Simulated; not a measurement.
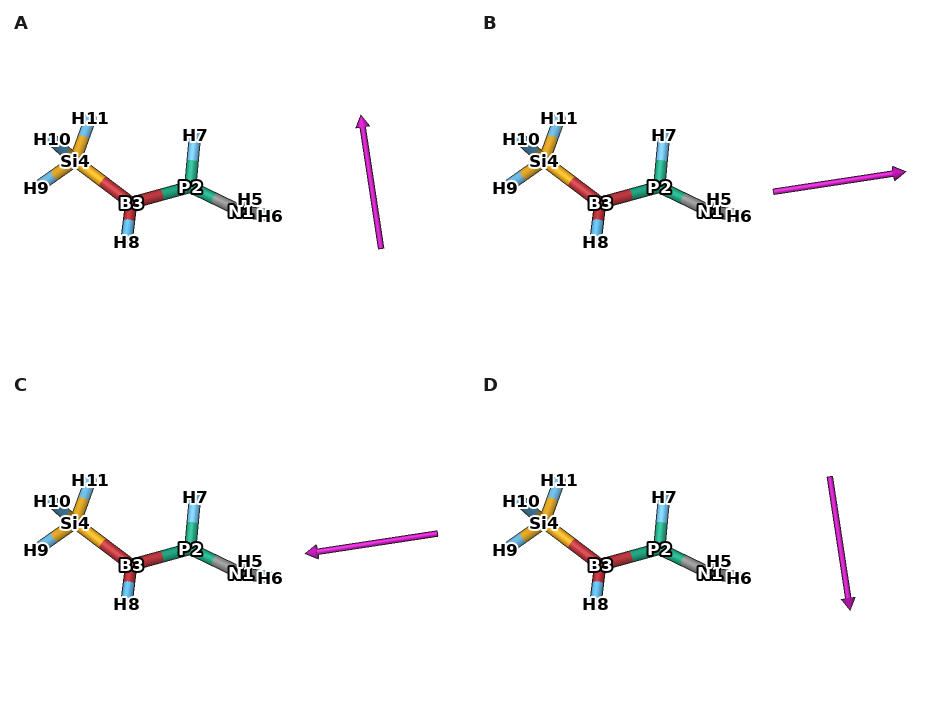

The same molecule four times, each with an arrow. The computed structure is the end point of a PBE-D4/def2-SVP optimisation. No frequency run is at hand to confirm it as a minimum. Properties computed with RKS PBE-D4/def2-SVP.

Question: Which arrow points along the dipole moment, from the negative to the positive end?

Answer: B. The dipole moment is 3.43 D; it points from the side of H9 to the side of H6 (the outermost atoms at the two ends).

The run behind this (11 atoms in its input) took 29 s (wall time) on 2 threads of Arm Neoverse V1. The host was shared with other jobs. The program was a development build.
